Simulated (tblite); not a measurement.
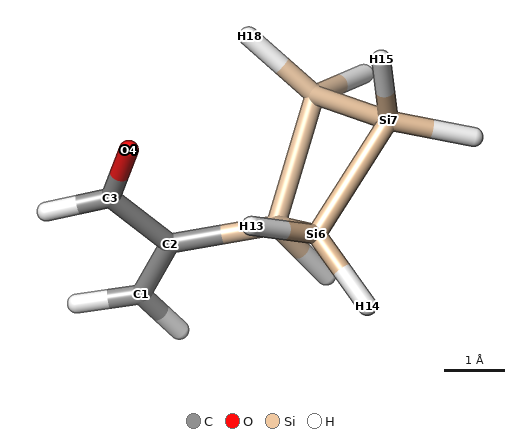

Fig. 1: The input geometry (stick view, seen at a tilt; atoms are numbered from 1 in the order of the input). Bond lengths as drawn: C–C 1.33 to 1.50 Å, C–H 1.09 to 1.11 Å, C–O 1.21 Å, C–Si 1.82 Å, H–Si 1.48 to 1.49 Å and Si–Si 2.28 Å.

**C$_{3}$H$_{10}$OSi$_{4}$: geometry relaxation (part 1 of 2)**

The run: geometry relaxation of C$_{3}$H$_{10}$OSi$_{4}$, SMILES C=C(C=O)[SiH]1[SiH2][SiH2][SiH2]1. Method and program: GFN2-xTB geometry optimisation, gas phase (tblite 0.8.0).

It belongs to a series of runs on one base structure; here: constitutional isomer.

### The input
```
{"job": {"kind": "relax", "xc": "GFN2-xTB", "basis": "xTB"}, "charge": 0, "multiplicity": 1}
C     -2.928700     0.545400    -0.573100
C     -1.798500    -0.022100    -0.171700
C     -1.908100    -1.364200     0.493600
O     -0.958300    -1.987200     0.901600
Si    -0.146500     0.721700    -0.351000
Si     1.419400    -0.618800    -1.317400
Si     2.883500     0.068600     0.292700
Si     1.123400     0.807400     1.537500
H     -3.904200     0.075200    -0.441500
H     -2.952500     1.520700    -1.054700
H     -2.945700    -1.761400     0.576900
H     -0.223900     2.050200    -1.028300
H      1.111100    -2.071600    -1.268400
H      1.811000    -0.182200    -2.690000
H      3.675900    -1.015600     0.928100
H      3.741900     1.188800    -0.158100
H      1.296000     2.189500     2.061400
H      0.695500    -0.138100     2.610800
```

The first line tells a small driver script what to run in tblite; the rest is the geometry in Å.

Hardware: 1 CPU thread, shared host.

Launched with:
```bash
OMP_NUM_THREADS=1 python <driver script> task.json out
```

### Output
```
step      E/eV     max force
  0    -608.47480    2.116
  1    -608.62477    0.717
  2    -608.66633    0.404
  3    -608.69206    0.450
  4    -608.75149    0.703
  5    -608.82323    0.777
  6    -608.86401    0.510
  7    -608.88487    0.435
  8    -608.90275    0.324
  9    -608.91718    0.271
 10    -608.92626    0.177
 11    -608.93115    0.110
 12    -608.93300    0.096
 13    -608.93489    0.106
 14    -608.93658    0.100
 15    -608.93804    0.122
 16    -608.93945    0.123
 17    -608.94114    0.106
 18    -608.94308    0.106
 19    -608.94491    0.107
 20    -608.94620    0.076
 21    -608.94708    0.067
 22    -608.94793    0.070
 23    -608.94898    0.095
 24    -608.95023    0.109
 25    -608.95157    0.089
 26    -608.95294    0.095
 27    -608.95449    0.114
 28    -608.95651    0.133
 29    -608.95889    0.119
 30    -608.96121    0.132
 31    -608.96324    0.104
 32    -608.96523    0.107
 33    -608.96762    0.114
 34    -608.97082    0.182
 35    -608.97520    0.237
 36    -608.98111    0.226
 37    -608.98870    0.233
 38    -608.99737    0.224
 39    -609.00623    0.231
 40    -609.01546    0.303
 41    -609.02504    0.258
 42    -609.03365    0.228
 43    -609.04012    0.211
 44    -609.04241    0.231
 45    -609.04408    0.356
 46    -609.05016    0.185
 47    -609.05421    0.160
 48    -609.06125    0.115
 49    -609.06616    0.182
 50    -609.07139    0.141
 51    -609.07434    0.113
 52    -609.07664    0.113
 53    -609.08036    0.209
 54    -609.08769    0.160
 55    -609.09231    0.170
 56    -609.09424    0.073
 57    -609.09504    0.053
 58    -609.09554    0.051
 59    -609.09602    0.044
 60    -609.09633    0.038
 61    -609.09655    0.032
 62    -609.09676    0.030
 63    -609.09697    0.026
 64    -609.09711    0.019
 65    -609.09716    0.018
 66    -609.09720    0.016
 67    -609.09724    0.014
 68    -609.09729    0.017
 69    -609.09733    0.017
 70    -609.09737    0.018
 71    -609.09740    0.016
 72    -609.09742    0.010
```

### Trajectory as extended XYZ (Å, eV, eV/Å), 27 of the 73 frames kept, from step=0 to step=72
```
18
Properties=species:S:1:pos:R:3:forces:R:3 step=0 energy=-608.47480
C    -2.9287    0.5454   -0.5731   -0.8750   0.4000  -0.2700
C    -1.7985   -0.0221   -0.1717   -1.3660  -1.4780   0.6540
C    -1.9081   -1.3642    0.4936    0.3210   0.8590  -0.4890
O    -0.9583   -1.9872    0.9016   -0.1100   0.1290  -0.0480
Si   -0.1465    0.7217   -0.3510    0.2430   0.9450  -0.4540
Si    1.4194   -0.6188   -1.3174    0.2840  -0.8000  -1.3010
Si    2.8835    0.0686    0.2927    1.2260  -0.4000   0.3240
Si    1.1234    0.8074    1.5375   -0.1190   0.4600   1.5120
H    -3.9042    0.0752   -0.4415    0.2650   0.0940  -0.0270
H    -2.9525    1.5207   -1.0547    0.0780  -0.3090   0.1420
H    -2.9457   -1.7614    0.5769    0.2120   0.1090  -0.0090
H    -0.2239    2.0502   -1.0283   -0.2670  -0.2680   0.1080
H     1.1111   -2.0716   -1.2684    0.1100   0.3990  -0.2650
H     1.8110   -0.1822   -2.6900   -0.1620  -0.3780   0.2190
H     3.6759   -1.0156    0.9281    0.0970   0.3900  -0.1930
H     3.7419    1.1888   -0.1581    0.0680  -0.3140   0.1460
H     1.2960    2.1895    2.0614   -0.1350  -0.3580   0.1660
H     0.6955   -0.1381    2.6108    0.1280   0.5200  -0.2140
18
Properties=species:S:1:pos:R:3:forces:R:3 step=3 energy=-608.69206
C    -2.9581    0.5490   -0.5768    0.0320  -0.1070   0.0690
C    -1.8372   -0.0459   -0.1607   -0.0330   0.3480  -0.1620
C    -1.9065   -1.3479    0.4814    0.0810  -0.0540   0.0380
O    -0.9591   -1.9753    0.8968    0.0260   0.1960  -0.0960
Si   -0.1477    0.7407   -0.3615    0.0240  -0.2480   0.1150
Si    1.4361   -0.6432   -1.3596    0.1210   0.1750   0.2050
Si    2.9188    0.0523    0.3051   -0.2150  -0.0290   0.0110
Si    1.1259    0.8235    1.5866    0.1570   0.0000  -0.2610
H    -3.9099    0.0763   -0.4431   -0.3970  -0.0610  -0.0190
H    -2.9480    1.5129   -1.0514   -0.0140   0.0260  -0.0210
H    -2.9330   -1.7553    0.5762   -0.0510  -0.0390   0.0100
H    -0.2437    2.0453   -1.0278   -0.3060   0.0540  -0.0560
H     1.1155   -2.0594   -1.2868    0.0080  -0.1120  -0.2730
H     1.8056   -0.2031   -2.6929    0.0310  -0.2040  -0.3800
H     3.6934   -1.0033    0.9233    0.4380  -0.0690   0.0750
H     3.7513    1.1726   -0.1502    0.2090  -0.1570   0.0880
H     1.2892    2.1807    2.0795   -0.0510   0.1560   0.3820
H     0.6987   -0.1137    2.6101   -0.0610   0.1250   0.2750
18
Properties=species:S:1:pos:R:3:forces:R:3 step=6 energy=-608.86401
C    -3.0356    0.5411   -0.5761    0.4820  -0.0800   0.0680
C    -1.8863   -0.0183   -0.1708   -0.0590   0.0030  -0.0840
C    -1.9076   -1.3233    0.4638   -0.3000   0.2720  -0.0220
O    -0.9373   -1.9103    0.8682    0.4670  -0.1370   0.0740
Si   -0.1550    0.7220   -0.3572    0.0890   0.0790  -0.0210
Si    1.4957   -0.6485   -1.3966   -0.2770   0.2920   0.2980
Si    2.9434    0.0086    0.3353   -0.0240  -0.0290   0.0230
Si    1.1657    0.8563    1.6215   -0.1580  -0.0480  -0.4820
H    -4.0052    0.0709   -0.4533    0.1680   0.1700  -0.0610
H    -2.9490    1.5014   -1.0489   -0.4560   0.1250  -0.0890
H    -2.9174   -1.7532    0.5770   -0.1710  -0.1760   0.0280
H    -0.3580    2.0418   -1.0371   -0.1170  -0.2740   0.1250
H     1.1270   -2.0612   -1.3909    0.0460  -0.0790  -0.1290
H     1.8019   -0.2965   -2.7868    0.0620  -0.0840  -0.0550
H     3.8325   -0.9914    0.9297    0.1010   0.0050   0.0070
H     3.8216    1.1018   -0.1126    0.1090  -0.0570   0.0370
H     1.2637    2.1975    2.2081    0.0400  -0.0140   0.1060
H     0.6912   -0.0323    2.6750   -0.0030   0.0330   0.1760
18
Properties=species:S:1:pos:R:3:forces:R:3 step=8 energy=-608.90275
C    -3.0315    0.5412   -0.5763    0.0470   0.1190  -0.0780
C    -1.8861   -0.0158   -0.1744    0.0410  -0.0960   0.0410
C    -1.9097   -1.3166    0.4667   -0.0170  -0.0920   0.0600
O    -0.9244   -1.8986    0.8618   -0.0120   0.0830  -0.0470
Si   -0.1531    0.7216   -0.3570   -0.0550   0.0440  -0.0300
Si    1.4898   -0.6348   -1.3873   -0.1810  -0.0610  -0.1520
Si    2.9456    0.0008    0.3408    0.1710  -0.0400   0.0310
Si    1.1628    0.8585    1.6028   -0.2020   0.0380   0.1380
H    -4.0091    0.0793   -0.4579    0.2680   0.1190  -0.0200
H    -2.9730    1.5049   -1.0526   -0.3150   0.0540  -0.0510
H    -2.9232   -1.7620    0.5787    0.1090  -0.0450   0.0310
H    -0.3812    2.0278   -1.0324   -0.1000  -0.1330   0.0560
H     1.1313   -2.0647   -1.4129    0.0780   0.1430  -0.0680
H     1.8046   -0.3146   -2.8024    0.0050  -0.0750   0.2210
H     3.8581   -0.9895    0.9311   -0.0070   0.0460  -0.0230
H     3.8377    1.0884   -0.1051    0.0570  -0.0650   0.0370
H     1.2622    2.1985    2.2319    0.0320  -0.2070  -0.0620
H     0.6903   -0.0180    2.6928    0.0800   0.1660  -0.0850
18
Properties=species:S:1:pos:R:3:forces:R:3 step=11 energy=-608.93115
C    -3.0237    0.5517   -0.5832   -0.0360   0.0460  -0.0260
C    -1.8862   -0.0170   -0.1756   -0.0480   0.0720  -0.0200
C    -1.9112   -1.3164    0.4704    0.0050   0.0290  -0.0800
O    -0.9134   -1.8828    0.8539    0.0240  -0.0250   0.0380
Si   -0.1573    0.7197   -0.3569   -0.0450  -0.0600   0.0300
Si    1.4733   -0.6290   -1.3907    0.0570  -0.0330   0.0260
Si    2.9560   -0.0081    0.3466   -0.0750   0.0140  -0.0260
Si    1.1473    0.8627    1.5988    0.0620  -0.0390   0.0220
H    -3.9934    0.0929   -0.4619   -0.0090  -0.0820   0.0450
H    -3.0188    1.5148   -1.0614   -0.0090   0.0740  -0.0440
H    -2.9172   -1.7742    0.5844    0.0920  -0.0260   0.0440
H    -0.4134    2.0087   -1.0261   -0.0860   0.0570  -0.0380
H     1.1414   -2.0563   -1.4388    0.0000  -0.0070  -0.0140
H     1.8077   -0.3364   -2.7973    0.0220   0.0320   0.0700
H     3.8819   -0.9857    0.9315   -0.0240  -0.0120   0.0050
H     3.8587    1.0706   -0.0949    0.0440  -0.0200   0.0160
H     1.2638    2.1820    2.2473    0.0320  -0.0300  -0.0580
H     0.6957    0.0090    2.7021   -0.0070   0.0100   0.0120
18
Properties=species:S:1:pos:R:3:forces:R:3 step=14 energy=-608.93658
C    -3.0295    0.5593   -0.5877   -0.0300  -0.0190   0.0120
C    -1.8926   -0.0106   -0.1781   -0.0030  -0.0100  -0.0260
C    -1.9083   -1.3136    0.4639    0.0340   0.0160   0.0390
O    -0.9101   -1.8779    0.8538    0.0130   0.0840  -0.0530
Si   -0.1626    0.7158   -0.3549    0.0300   0.0820  -0.0310
Si    1.4766   -0.6321   -1.3886   -0.0130   0.0100   0.0680
Si    2.9532   -0.0097    0.3459    0.0410  -0.0040   0.0050
Si    1.1512    0.8591    1.6009    0.0110  -0.0390  -0.0550
H    -3.9922    0.0866   -0.4580   -0.0240  -0.0160   0.0030
H    -3.0298    1.5242   -1.0677   -0.0120  -0.0200   0.0110
H    -2.9055   -1.7799    0.5903   -0.0200  -0.0190  -0.0050
H    -0.4322    2.0093   -1.0283   -0.0340  -0.0400   0.0160
H     1.1436   -2.0562   -1.4476   -0.0080  -0.0560   0.0000
H     1.8116   -0.3377   -2.7897    0.0430   0.0590  -0.0060
H     3.8845   -0.9853    0.9317   -0.0610  -0.0040  -0.0040
H     3.8690    1.0626   -0.0899    0.0070  -0.0240   0.0130
H     1.2683    2.1759    2.2452    0.0430   0.0380  -0.0360
H     0.6958    0.0166    2.7072   -0.0180  -0.0380   0.0480
18
Properties=species:S:1:pos:R:3:forces:R:3 step=17 energy=-608.94114
C    -3.0355    0.5633   -0.5901   -0.0020  -0.0560   0.0230
C    -1.8963   -0.0055   -0.1840    0.0160  -0.0180   0.0090
C    -1.9046   -1.3079    0.4620   -0.0360   0.0210   0.0040
O    -0.9017   -1.8648    0.8485    0.0710   0.0710  -0.0330
Si   -0.1644    0.7221   -0.3567   -0.0060  -0.0170   0.0010
Si    1.4756   -0.6351   -1.3776   -0.0300  -0.0350  -0.0870
Si    2.9537   -0.0094    0.3442    0.0160  -0.0130   0.0120
Si    1.1544    0.8489    1.5966   -0.0490   0.0330   0.0830
H    -3.9914    0.0781   -0.4532   -0.0400   0.0350  -0.0220
H    -3.0418    1.5294   -1.0716   -0.0210  -0.0880   0.0450
H    -2.8964   -1.7872    0.5952   -0.0060   0.0370  -0.0250
H    -0.4507    2.0069   -1.0291   -0.0150   0.0330  -0.0170
H     1.1442   -2.0632   -1.4507    0.0070   0.0230   0.0050
H     1.8222   -0.3250   -2.7763    0.0220   0.0290   0.0420
H     3.8716   -0.9881    0.9321    0.0050  -0.0670   0.0340
H     3.8774    1.0552   -0.0852    0.0200   0.0050  -0.0020
H     1.2810    2.1737    2.2297    0.0320  -0.0100  -0.0420
H     0.6940    0.0151    2.7145    0.0130   0.0170  -0.0300
18
Properties=species:S:1:pos:R:3:forces:R:3 step=19 energy=-608.94491
C    -3.0444    0.5605   -0.5895    0.0080  -0.0390   0.0070
C    -1.9006   -0.0022   -0.1893   -0.0040   0.0140   0.0360
C    -1.9025   -1.2999    0.4613    0.0200  -0.0070  -0.0480
O    -0.8875   -1.8422    0.8383    0.0410  -0.0050   0.0240
Si   -0.1657    0.7277   -0.3589   -0.0400  -0.0900   0.0280
Si    1.4738   -0.6400   -1.3749   -0.0130   0.0100  -0.0590
Si    2.9576   -0.0126    0.3454   -0.0710  -0.0240   0.0080
Si    1.1546    0.8435    1.5992   -0.0300   0.0440   0.0260
H    -3.9989    0.0736   -0.4515   -0.0370   0.0200  -0.0100
H    -3.0545    1.5251   -1.0706   -0.0300  -0.0360   0.0130
H    -2.8895   -1.7907    0.5969    0.0440   0.0490  -0.0050
H    -0.4730    2.0062   -1.0310    0.0120   0.0620  -0.0290
H     1.1455   -2.0689   -1.4573    0.0060   0.0430   0.0000
H     1.8343   -0.3139   -2.7659    0.0130   0.0140   0.0230
H     3.8654   -0.9963    0.9357    0.0310  -0.0900   0.0480
H     3.8893    1.0458   -0.0795    0.0180   0.0130  -0.0060
H     1.2946    2.1732    2.2175    0.0200  -0.0030  -0.0210
H     0.6928    0.0176    2.7224    0.0130   0.0260  -0.0360
18
Properties=species:S:1:pos:R:3:forces:R:3 step=22 energy=-608.94793
C    -3.0520    0.5549   -0.5886   -0.0310   0.0090  -0.0050
C    -1.9046    0.0006   -0.1892   -0.0190  -0.0010   0.0040
C    -1.8963   -1.2958    0.4575    0.0540  -0.0160   0.0180
O    -0.8742   -1.8267    0.8332    0.0050  -0.0390   0.0190
Si   -0.1703    0.7258   -0.3592   -0.0090   0.0430  -0.0230
Si    1.4713   -0.6411   -1.3771    0.0030   0.0480   0.0340
Si    2.9554   -0.0185    0.3480    0.0140  -0.0370   0.0240
Si    1.1519    0.8439    1.6010    0.0020   0.0110  -0.0660
H    -4.0086    0.0720   -0.4512   -0.0140  -0.0220   0.0070
H    -3.0666    1.5185   -1.0685   -0.0200   0.0200  -0.0130
H    -2.8799   -1.7883    0.5974    0.0320  -0.0080   0.0050
H    -0.4861    2.0098   -1.0340    0.0480  -0.0300   0.0200
H     1.1467   -2.0690   -1.4623   -0.0040   0.0190  -0.0150
H     1.8448   -0.3039   -2.7582    0.0130   0.0160  -0.0360
H     3.8622   -1.0105    0.9425   -0.0390  -0.0100   0.0000
H     3.8979    1.0386   -0.0754   -0.0400  -0.0540   0.0210
H     1.3067    2.1743    2.2074    0.0100   0.0340   0.0080
H     0.6928    0.0217    2.7251   -0.0040   0.0170  -0.0030
18
Properties=species:S:1:pos:R:3:forces:R:3 step=25 energy=-608.95157
C    -3.0646    0.5493   -0.5881    0.0000   0.0060   0.0200
C    -1.9116    0.0045   -0.1879    0.0220  -0.0230  -0.0380
C    -1.8798   -1.2936    0.4551   -0.0510   0.0220   0.0700
O    -0.8545   -1.8173    0.8322   -0.0010   0.0180  -0.0360
Si   -0.1791    0.7288   -0.3627    0.0430   0.0720  -0.0220
Si    1.4675   -0.6330   -1.3753    0.0360  -0.0040  -0.0320
Si    2.9512   -0.0329    0.3554    0.0160  -0.0180   0.0160
Si    1.1474    0.8476    1.5917    0.0220   0.0230   0.0340
H    -4.0213    0.0654   -0.4490    0.0250  -0.0410   0.0120
H    -3.0875    1.5138   -1.0686    0.0010  -0.0110   0.0070
H    -2.8597   -1.7873    0.5996   -0.0150  -0.0850   0.0150
H    -0.4902    2.0117   -1.0352    0.0350   0.0090  -0.0020
H     1.1474   -2.0626   -1.4693   -0.0110   0.0420  -0.0280
H     1.8608   -0.2853   -2.7509   -0.0150   0.0000  -0.0040
H     3.8475   -1.0340    0.9527   -0.0490   0.0100  -0.0110
H     3.8997    1.0201   -0.0667   -0.0350  -0.0690   0.0300
H     1.3253    2.1807    2.1913   -0.0130  -0.0010  -0.0030
H     0.6927    0.0305    2.7242   -0.0070   0.0500  -0.0270
18
Properties=species:S:1:pos:R:3:forces:R:3 step=28 energy=-608.95651
C    -3.0826    0.5417   -0.5837    0.0800  -0.0300   0.0150
C    -1.9194    0.0078   -0.1923    0.0370   0.0130   0.0270
C    -1.8652   -1.2864    0.4612   -0.0470  -0.0160  -0.0660
O    -0.8280   -1.7979    0.8237   -0.0280   0.0600  -0.0100
Si   -0.1838    0.7425   -0.3704    0.0170  -0.0810   0.0330
Si    1.4709   -0.6214   -1.3778    0.0070  -0.0010  -0.0310
Si    2.9453   -0.0574    0.3688   -0.1200   0.0020  -0.0150
Si    1.1474    0.8573    1.5839    0.0180   0.0200   0.0240
H    -4.0361    0.0484   -0.4435    0.0820  -0.0230   0.0280
H    -3.1166    1.5052   -1.0678    0.0040  -0.0410   0.0180
H    -2.8342   -1.8017    0.6066   -0.0150  -0.0450   0.0420
H    -0.4945    2.0180   -1.0387   -0.0020   0.1190  -0.0600
H     1.1462   -2.0472   -1.4886   -0.0260   0.0160  -0.0360
H     1.8802   -0.2630   -2.7459   -0.0170   0.0030  -0.0070
H     3.8241   -1.0653    0.9655    0.0030  -0.0620   0.0330
H     3.9003    0.9807   -0.0482    0.0590   0.0220  -0.0020
H     1.3474    2.1909    2.1737   -0.0180   0.0120   0.0000
H     0.6900    0.0540    2.7220   -0.0340   0.0320   0.0080
18
Properties=species:S:1:pos:R:3:forces:R:3 step=30 energy=-608.96121
C    -3.0939    0.5320   -0.5780    0.0560  -0.0190  -0.0190
C    -1.9228    0.0106   -0.1946    0.0140   0.0170   0.0640
C    -1.8553   -1.2809    0.4638    0.0360  -0.0620  -0.1110
O    -0.8045   -1.7742    0.8140   -0.0240   0.0240   0.0330
Si   -0.1860    0.7528   -0.3766   -0.0250  -0.0300   0.0000
Si    1.4748   -0.6099   -1.3839   -0.0520   0.0150   0.0080
Si    2.9309   -0.0821    0.3813   -0.0240   0.0050  -0.0160
Si    1.1487    0.8695    1.5785   -0.0210   0.0020  -0.0280
H    -4.0417    0.0282   -0.4351    0.0940  -0.0280   0.0440
H    -3.1446    1.4926   -1.0651    0.0230  -0.0160   0.0090
H    -2.8105   -1.8216    0.6174    0.0010   0.0410   0.0250
H    -0.4955    2.0340   -1.0468   -0.0040   0.0350  -0.0190
H     1.1420   -2.0293   -1.5106   -0.0410  -0.0410  -0.0500
H     1.8976   -0.2392   -2.7414   -0.0030   0.0170  -0.0490
H     3.7972   -1.1015    0.9806   -0.0260  -0.0470   0.0240
H     3.9035    0.9418   -0.0294    0.0720   0.0300  -0.0020
H     1.3676    2.2028    2.1551   -0.0140   0.0550   0.0180
H     0.6839    0.0808    2.7190   -0.0620   0.0020   0.0690
18
Properties=species:S:1:pos:R:3:forces:R:3 step=33 energy=-608.96762
C    -3.1001    0.5173   -0.5730   -0.0200   0.0050  -0.0060
C    -1.9228    0.0148   -0.1904    0.0300  -0.0270  -0.0470
C    -1.8372   -1.2812    0.4556    0.0590   0.0300   0.0790
O    -0.7739   -1.7447    0.8073    0.0500  -0.0930   0.0240
Si   -0.1923    0.7665   -0.3860    0.0080   0.1010  -0.0280
Si    1.4701   -0.5931   -1.3925   -0.0470  -0.0280  -0.0340
Si    2.9113   -0.1133    0.3951    0.1100   0.0270  -0.0150
Si    1.1445    0.8861    1.5693   -0.0490  -0.0010   0.0440
H    -4.0336   -0.0045   -0.4165    0.0110  -0.0520   0.0280
H    -3.1783    1.4745   -1.0603    0.0530   0.0260   0.0030
H    -2.7779   -1.8414    0.6337    0.0130   0.0870  -0.0630
H    -0.4932    2.0580   -1.0588   -0.0180  -0.0910   0.0400
H     1.1296   -2.0095   -1.5455   -0.0420  -0.0190  -0.0630
H     1.9200   -0.2019   -2.7383   -0.0260   0.0020  -0.0110
H     3.7505   -1.1569    1.0037   -0.0780   0.0200  -0.0160
H     3.9147    0.8932   -0.0043    0.0260  -0.0380   0.0260
H     1.3931    2.2251    2.1277   -0.0300   0.0070   0.0030
H     0.6668    0.1171    2.7217   -0.0510   0.0450   0.0360
18
Properties=species:S:1:pos:R:3:forces:R:3 step=36 energy=-608.98111
C    -3.1041    0.4906   -0.5647    0.0380  -0.0530   0.0840
C    -1.9114    0.0177   -0.1903    0.0950  -0.0170  -0.1240
C    -1.7939   -1.2797    0.4521    0.0290   0.1480   0.1680
O    -0.7201   -1.7174    0.8042    0.0680  -0.1300  -0.0050
Si   -0.1980    0.8042   -0.4046    0.1080  -0.0800   0.0840
Si    1.4527   -0.5701   -1.4158    0.0620  -0.0460  -0.0090
Si    2.8929   -0.1570    0.4119   -0.1490   0.0500  -0.0350
Si    1.1295    0.9161    1.5634    0.0430  -0.0250   0.0520
H    -4.0065   -0.0737   -0.3757   -0.0700   0.0520  -0.0600
H    -3.2144    1.4474   -1.0498    0.0080  -0.0610   0.0370
H    -2.7243   -1.8535    0.6488    0.0450   0.0900  -0.1090
H    -0.4924    2.0866   -1.0744   -0.0930   0.0250  -0.0240
H     1.0935   -1.9813   -1.6264   -0.0190   0.0930  -0.0420
H     1.9444   -0.1454   -2.7456   -0.0750  -0.0340   0.0970
H     3.6574   -1.2459    1.0394   -0.0620   0.0390  -0.0290
H     3.9473    0.8068    0.0435    0.0390  -0.0440   0.0260
H     1.4195    2.2682    2.0922   -0.0610  -0.1140  -0.0420
H     0.6189    0.1928    2.7403   -0.0070   0.1080  -0.0690
```

Cost: the GFN2-xTB geometry optimisation behind this (18 atoms in its input) needed 1.4 s (wall time) on one thread of Intel Xeon at 2.7 GHz, with a peak memory of 0.18 GiB. The machine was shared, so the time is rough.
